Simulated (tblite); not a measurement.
## Run report: C$_{2}$H$_{10}$OP$_{2}$Si$_{2}$, saddle-point search

The run: saddle-point search of C$_{2}$H$_{10}$OP$_{2}$Si$_{2}$. Method and program: GFN2-xTB saddle search (eigenvector following) and harmonic vibrations, gas phase (tblite 0.8.0).

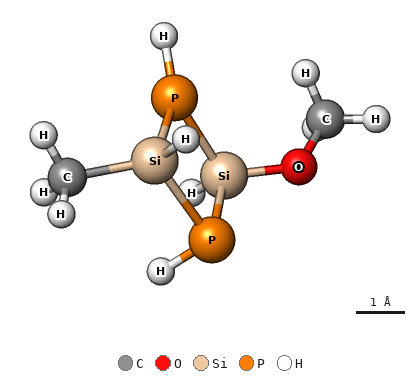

*The structure as given in the input (ball-and-stick view, seen at a tilt).*

The input:
```
{"job": {"xc": "GFN2-xTB", "basis": "xTB", "kind": "saddle"}, "charge": 0, "multiplicity": 1}
C      3.487413     0.560058    -0.029755
O      2.446021     0.063226     0.753997
Si     1.109955    -0.614524     0.162565
P     -0.176425     0.651884    -1.095028
Si    -1.776879     0.528670     0.423335
C     -3.354979    -0.356267    -0.166396
P     -0.414888    -0.657496     1.811568
H      4.156677     1.128373     0.615014
H      4.036421    -0.259374    -0.497964
H      3.092422     1.210019    -0.814655
H      1.410435    -1.881342    -0.514651
H     -0.004387     1.288247    -2.279814
H     -2.083283     1.835668     1.021213
H     -3.875323     0.250589    -0.899534
H     -4.028093    -0.526481     0.667378
H     -3.128738    -1.316056    -0.622965
H     -0.896350    -1.905193     1.465691
```

The first line tells a small driver script what to run in tblite; the rest is the geometry in Å.

Launch command:
```bash
OMP_NUM_THREADS=1 python <driver script> task.json out
```

Output:
```
step      E/eV     max force
  0    -597.19111   0.0410
  1    -597.19414   0.1272
  2    -597.19273   0.0203
  3    -597.19430   0.0281
  4    -597.19498   0.0632
  5    -597.19471   0.0231
  6    -597.19507   0.0129
  7    -597.19522   0.0220
  8    -597.19524   0.0010
lowest wavenumbers (cm-1): -502.2 41.9 64.7 98.4 103.6 109.0
```

Trajectory as extended XYZ (Å, eV, eV/Å), 9 frames, from step=0 to step=8:
```
17
Properties=species:S:1:pos:R:3:forces:R:3 step=0 energy=-597.19111
C     3.4874    0.5601   -0.0298   -0.0100  -0.0030   0.0120
O     2.4460    0.0632    0.7540    0.0300   0.0280  -0.0010
Si    1.1100   -0.6145    0.1626   -0.0210  -0.0070  -0.0090
P    -0.1764    0.6519   -1.0950   -0.0070  -0.0130  -0.0020
Si   -1.7769    0.5287    0.4233    0.0000  -0.0010   0.0010
C    -3.3550   -0.3563   -0.1664    0.0010  -0.0020  -0.0060
P    -0.4149   -0.6575    1.8116    0.0010  -0.0020  -0.0010
H     4.1567    1.1284    0.6150    0.0060  -0.0040   0.0020
H     4.0364   -0.2594   -0.4980   -0.0010  -0.0070   0.0040
H     3.0924    1.2100   -0.8147    0.0090   0.0010  -0.0020
H     1.4104   -1.8813   -0.5147    0.0070   0.0060   0.0020
H    -0.0044    1.2882   -2.2798   -0.0060   0.0000  -0.0030
H    -2.0833    1.8357    1.0212    0.0010  -0.0010   0.0030
H    -3.8753    0.2506   -0.8995   -0.0020   0.0020   0.0020
H    -4.0281   -0.5265    0.6674   -0.0070  -0.0010   0.0040
H    -3.1287   -1.3161   -0.6230   -0.0060   0.0070   0.0010
H    -0.8963   -1.9052    1.4657    0.0030  -0.0010  -0.0060
17
Properties=species:S:1:pos:R:3:forces:R:3 step=1 energy=-597.19414
C     3.5233    0.5476   -0.0131   -0.0420  -0.0230  -0.0020
O     2.4302    0.1309    0.7515    0.0950   0.0390  -0.0750
Si    1.1114   -0.5705    0.1473   -0.0060  -0.0020  -0.0020
P    -0.2101    0.6567   -1.1136    0.0030  -0.0030  -0.0050
Si   -1.7961    0.5199    0.4188    0.0020   0.0000  -0.0020
C    -3.3794   -0.3641   -0.1581   -0.0070  -0.0020  -0.0040
P    -0.4112   -0.6489    1.7973   -0.0020  -0.0040  -0.0050
H     4.2089    1.0888    0.6387   -0.0210  -0.0140   0.0010
H     4.0364   -0.3152   -0.4477   -0.0430   0.0500   0.0240
H     3.1918    1.2043   -0.8238    0.0190  -0.0510   0.0510
H     1.4437   -1.8331   -0.5235    0.0010   0.0090   0.0030
H    -0.0663    1.2738   -2.3131   -0.0030  -0.0060   0.0080
H    -2.1037    1.8247    1.0219    0.0000  -0.0010   0.0000
H    -3.9149    0.2546   -0.8705    0.0050  -0.0070   0.0090
H    -4.0376   -0.5522    0.6843    0.0040   0.0010  -0.0060
H    -3.1580   -1.3143   -0.6366   -0.0060   0.0090   0.0050
H    -0.8686   -1.9028    1.4402    0.0020   0.0040  -0.0010
17
Properties=species:S:1:pos:R:3:forces:R:3 step=2 energy=-597.19273
C     3.4952    0.5638   -0.0226    0.0070   0.0040   0.0080
O     2.4416    0.0861    0.7548   -0.0110   0.0060   0.0160
Si    1.1145   -0.6073    0.1598   -0.0080  -0.0020  -0.0050
P    -0.1846    0.6392   -1.1044   -0.0040  -0.0060  -0.0030
Si   -1.7792    0.5212    0.4205   -0.0020  -0.0010   0.0000
C    -3.3665   -0.3513   -0.1630   -0.0010  -0.0020  -0.0050
P    -0.4133   -0.6633    1.8059    0.0020  -0.0010  -0.0010
H     4.1707    1.1203    0.6259    0.0080  -0.0010   0.0020
H     4.0322   -0.2650   -0.4874    0.0100  -0.0160  -0.0020
H     3.1167    1.2196   -0.8099    0.0040   0.0130  -0.0130
H     1.4329   -1.8734   -0.5099    0.0040   0.0040   0.0000
H    -0.0237    1.2593   -2.2995   -0.0040  -0.0010  -0.0020
H    -2.0767    1.8298    1.0202    0.0000  -0.0010   0.0010
H    -3.8932    0.2692   -0.8802    0.0000  -0.0020   0.0040
H    -4.0305   -0.5321    0.6759   -0.0040   0.0000   0.0020
H    -3.1494   -1.3044   -0.6375   -0.0050   0.0060   0.0030
H    -0.8867   -1.9116    1.4513    0.0020  -0.0010  -0.0040
17
Properties=species:S:1:pos:R:3:forces:R:3 step=3 energy=-597.19430
C     3.5125    0.5623   -0.0105    0.0010   0.0060   0.0060
O     2.4323    0.1206    0.7534    0.0170   0.0130  -0.0130
Si    1.1169   -0.5884    0.1503   -0.0020   0.0010  -0.0020
P    -0.2011    0.6326   -1.1199    0.0010  -0.0010  -0.0050
Si   -1.7869    0.5151    0.4141   -0.0010   0.0000  -0.0010
C    -3.3812   -0.3530   -0.1562   -0.0030   0.0000  -0.0010
P    -0.4108   -0.6608    1.7959    0.0000  -0.0010  -0.0020
H     4.2040    1.0877    0.6486   -0.0210  -0.0150  -0.0110
H     4.0219   -0.2844   -0.4761   -0.0050   0.0110   0.0060
H     3.1677    1.2389   -0.7971    0.0140  -0.0160   0.0140
H     1.4557   -1.8526   -0.5134    0.0010   0.0060   0.0000
H    -0.0554    1.2367   -2.3257   -0.0030  -0.0030   0.0050
H    -2.0799    1.8252    1.0136    0.0000   0.0000   0.0000
H    -3.9168    0.2745   -0.8606    0.0020  -0.0030   0.0040
H    -4.0347   -0.5405    0.6897    0.0010   0.0000  -0.0020
H    -3.1715   -1.3018   -0.6420   -0.0030   0.0030   0.0030
H    -0.8728   -1.9119    1.4359    0.0010   0.0010  -0.0020
17
Properties=species:S:1:pos:R:3:forces:R:3 step=4 energy=-597.19498
C     3.5318    0.5524    0.0001   -0.0370  -0.0050  -0.0050
O     2.4251    0.1441    0.7463    0.0470   0.0220  -0.0360
Si    1.1148   -0.5675    0.1366   -0.0030  -0.0020  -0.0020
P    -0.2171    0.6412   -1.1316    0.0000  -0.0010   0.0000
Si   -1.7962    0.5158    0.4084    0.0000   0.0000   0.0000
C    -3.3908   -0.3603   -0.1488   -0.0090   0.0020   0.0020
P    -0.4086   -0.6511    1.7855   -0.0010   0.0000  -0.0010
H     4.2163    1.0749    0.6667    0.0020   0.0070   0.0110
H     4.0370   -0.3109   -0.4386   -0.0150   0.0030   0.0050
H     3.2204    1.2222   -0.8063    0.0070  -0.0230   0.0260
H     1.4612   -1.8278   -0.5298    0.0000   0.0000  -0.0010
H    -0.0847    1.2420   -2.3403   -0.0010   0.0000   0.0010
H    -2.0933    1.8247    1.0081    0.0000   0.0010   0.0010
H    -3.9399    0.2681   -0.8421    0.0060  -0.0070   0.0070
H    -4.0324   -0.5584    0.7042    0.0070   0.0030  -0.0110
H    -3.1806   -1.3044   -0.6435   -0.0030   0.0020   0.0030
H    -0.8629   -1.9049    1.4251    0.0000   0.0000  -0.0010
17
Properties=species:S:1:pos:R:3:forces:R:3 step=5 energy=-597.19471
C     3.5205    0.5590   -0.0061    0.0060   0.0050   0.0060
O     2.4298    0.1311    0.7499    0.0050   0.0080  -0.0030
Si    1.1166   -0.5794    0.1442   -0.0010   0.0010  -0.0010
P    -0.2084    0.6360   -1.1243    0.0010  -0.0010  -0.0020
Si   -1.7909    0.5141    0.4127    0.0000  -0.0010   0.0000
C    -3.3856   -0.3560   -0.1530    0.0080   0.0010   0.0040
P    -0.4092   -0.6585    1.7914    0.0000  -0.0010  -0.0010
H     4.2128    1.0770    0.6578   -0.0170  -0.0120  -0.0100
H     4.0234   -0.2939   -0.4668   -0.0010   0.0060   0.0030
H     3.1901    1.2384   -0.7960    0.0100  -0.0080   0.0060
H     1.4595   -1.8415   -0.5211    0.0010   0.0030   0.0000
H    -0.0690    1.2388   -2.3313   -0.0020  -0.0010   0.0020
H    -2.0852    1.8235    1.0129    0.0000   0.0000   0.0000
H    -3.9186    0.2664   -0.8630   -0.0070   0.0080  -0.0080
H    -4.0406   -0.5352    0.6930   -0.0050  -0.0010   0.0100
H    -3.1778   -1.3091   -0.6304    0.0020  -0.0080  -0.0030
H    -0.8672   -1.9107    1.4302    0.0010   0.0010  -0.0010
17
Properties=species:S:1:pos:R:3:forces:R:3 step=6 energy=-597.19507
C     3.5310    0.5525   -0.0011   -0.0020   0.0010   0.0010
O     2.4255    0.1462    0.7454    0.0090   0.0060  -0.0070
Si    1.1146   -0.5660    0.1373    0.0000   0.0000  -0.0010
P    -0.2177    0.6427   -1.1300    0.0000   0.0000  -0.0010
Si   -1.7968    0.5154    0.4100    0.0000   0.0000   0.0000
C    -3.3897   -0.3620   -0.1497    0.0020   0.0000   0.0020
P    -0.4082   -0.6504    1.7869    0.0000   0.0000  -0.0010
H     4.2243    1.0615    0.6680   -0.0070  -0.0040  -0.0030
H     4.0249   -0.3105   -0.4527   -0.0030   0.0050   0.0030
H     3.2211    1.2338   -0.7974    0.0050  -0.0080   0.0070
H     1.4611   -1.8267   -0.5286    0.0000   0.0010   0.0000
H    -0.0846    1.2443   -2.3382   -0.0010  -0.0010   0.0010
H    -2.0953    1.8241    1.0097    0.0000   0.0000   0.0000
H    -3.9301    0.2594   -0.8555   -0.0020   0.0020  -0.0020
H    -4.0391   -0.5467    0.6997   -0.0010   0.0000   0.0030
H    -3.1791   -1.3129   -0.6305    0.0000  -0.0020   0.0000
H    -0.8619   -1.9046    1.4269    0.0000   0.0000  -0.0010
17
Properties=species:S:1:pos:R:3:forces:R:3 step=7 energy=-597.19522
C     3.5420    0.5477    0.0069   -0.0100  -0.0010  -0.0030
O     2.4202    0.1607    0.7395    0.0170   0.0050  -0.0130
Si    1.1137   -0.5547    0.1263    0.0000  -0.0010   0.0000
P    -0.2277    0.6471   -1.1386    0.0000   0.0000   0.0000
Si   -1.8013    0.5153    0.4062    0.0000   0.0000  -0.0010
C    -3.3958   -0.3656   -0.1434    0.0000   0.0010   0.0000
P    -0.4061   -0.6478    1.7782    0.0000   0.0000   0.0000
H     4.2297    1.0552    0.6826   -0.0030   0.0000  -0.0010
H     4.0341   -0.3249   -0.4282   -0.0080   0.0070   0.0040
H     3.2533    1.2249   -0.8010    0.0040  -0.0110   0.0130
H     1.4662   -1.8121   -0.5426    0.0000   0.0010   0.0000
H    -0.1037    1.2469   -2.3488    0.0000  -0.0010   0.0010
H    -2.1004    1.8232    1.0072    0.0000   0.0000   0.0000
H    -3.9396    0.2521   -0.8499    0.0000   0.0000   0.0000
H    -4.0414   -0.5464    0.7099    0.0000   0.0000   0.0000
H    -3.1872   -1.3190   -0.6204    0.0000  -0.0010   0.0000
H    -0.8559   -1.9027    1.4160    0.0000   0.0000   0.0000
17
Properties=species:S:1:pos:R:3:forces:R:3 step=8 energy=-597.19524
C     3.5420    0.5478    0.0072    0.0000   0.0000   0.0000
O     2.4204    0.1606    0.7390   -0.0010   0.0000   0.0000
Si    1.1138   -0.5549    0.1259    0.0000   0.0000   0.0000
P    -0.2277    0.6468   -1.1390    0.0000   0.0000   0.0000
Si   -1.8012    0.5154    0.4059    0.0000   0.0000   0.0000
C    -3.3958   -0.3655   -0.1432    0.0000   0.0000   0.0000
P    -0.4060   -0.6476    1.7779    0.0000   0.0000   0.0000
H     4.2292    1.0555    0.6832    0.0000   0.0000   0.0000
H     4.0340   -0.3246   -0.4277    0.0000   0.0000   0.0000
H     3.2535    1.2246   -0.8003    0.0000   0.0000   0.0000
H     1.4662   -1.8122   -0.5429    0.0000   0.0000   0.0000
H    -0.1039    1.2463   -2.3493    0.0000   0.0000   0.0000
H    -2.1001    1.8235    1.0066    0.0000   0.0000   0.0000
H    -3.9405    0.2526   -0.8486    0.0000   0.0000   0.0000
H    -4.0407   -0.5472    0.7106    0.0000   0.0000   0.0000
H    -3.1873   -1.3185   -0.6210    0.0000   0.0000   0.0000
H    -0.8560   -1.9025    1.4158    0.0000   0.0000   0.0000
```

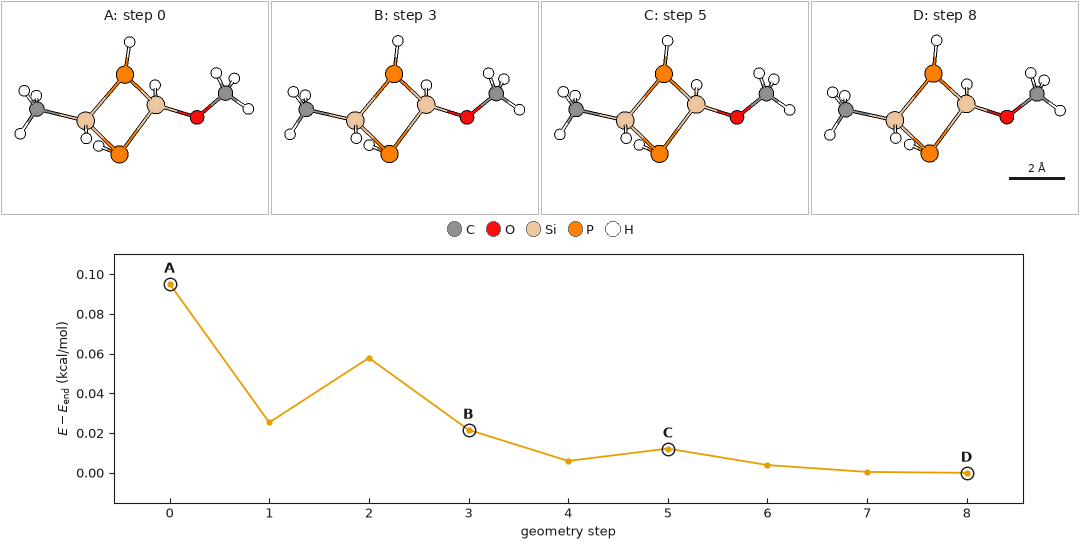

*Frames of the saddle-point search (ball-and-stick view, seen at a tilt) above the curves, on which the letters mark them (steps are counted from 0).*

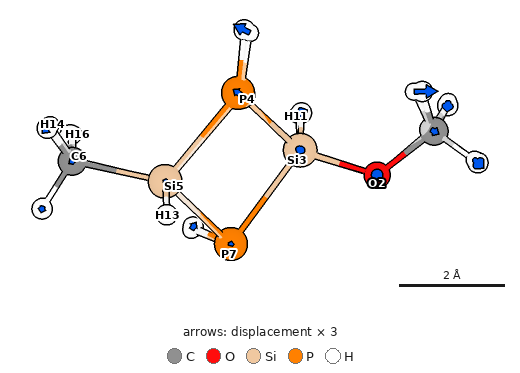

*Start (faint) and end (solid) with the displacements as blue arrows, magnified 3 times (ball-and-stick view, seen at a tilt). The two geometries are laid on each other by the best rigid fit.*

After 8 geometry steps the energy has fallen by 0.10 kcal/mol. The largest force component goes from 0.03 to 0.001 eV/Å. The atom that moves furthest after the best rigid fit is H10 (0.16 Å). By element the largest moves are H 0.16 Å, O 0.10 Å, Si 0.07 Å, P 0.07 Å, C 0.07 Å. (Atoms are counted from 1 in the order of the input.)

Summary:

| quantity | value |
| --- | --- |
| outcome | converged |
| total energy | −597.1952 eV |
| point group | C1 |
| hardware | 1 CPU thread, shared host |
| wall time | 24 s |
| peak memory | 0.2 GiB |

Hardware used: one thread of Intel Xeon at 2.5 GHz. The machine was shared with other jobs.
